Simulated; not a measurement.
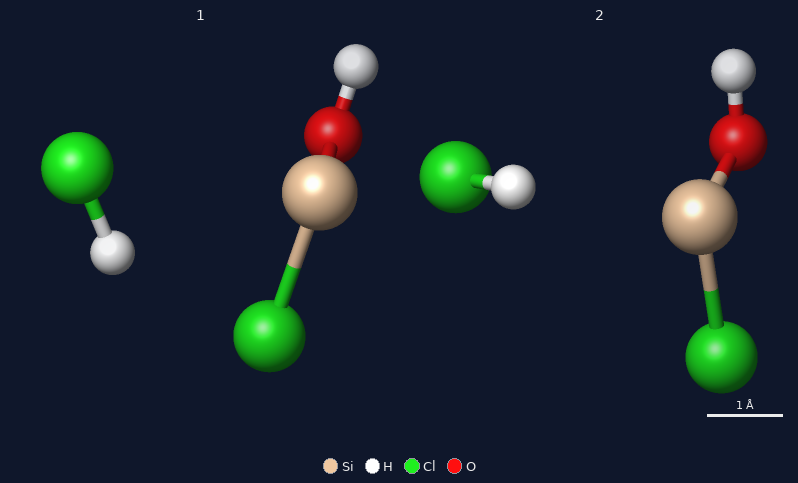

Two geometries of SiH₂OCl₂, drawn at one scale. One is the start of a relaxation, the other its converged end. Style: ball-and-stick. Shown at a tilt.

Method: RKS BLYP-D4/def2-SVP. (no spin polarisation; force threshold 0.03 eV/Å; at most 50 steps)

### Which one is relaxed?

Structure 1 is the relaxed one. The run was meant to prepare an end point of a later path (reaction) calculation, from a guessed geometry; whether the relaxed structure still is that end point isn't judged here. The largest move after the best rigid fit is that of an H atom, 1.29 Å. By element the largest moves are H 1.29 Å, Cl 0.86 Å, Si 0.46 Å, O 0.13 Å. Near-neighbour distances that change, for instance: Cl–Si 3.332 → 3.273 Å, Cl–Si 2.122 → 2.174 Å, Cl–H 1.341 → 1.312 Å. The energy falls by 0.164 eV in 33 accepted moves (42 points after the start). Largest force component: 0.64 eV/Å at the start, 0.024 eV/Å at the end. The line search rejected the trial steps at points 2, 4, 11, 13, 18, 20, 24, 29 and more of the run, counted from 0. The forces were under the threshold at step 12 (counted from 0), but the run went on from there.

Limits of the set-up: the start holds two separate molecules, 2.7 Å apart at their closest, whose relative position is a soft coordinate.

Time and hardware: the BLYP-D4/def2-SVP relaxation behind this (6 atoms in its input) needed 80 s of wall time on one thread of Arm Neoverse V2, with a peak memory of 0.15 GiB. The command was `dft run input.yaml --threads 1 --pin off --max-ram 2048MiB --backend cpu --events-out ev --progress --plain --runs-dir out`. The host was shared, so the time is rough. The program was a development build.
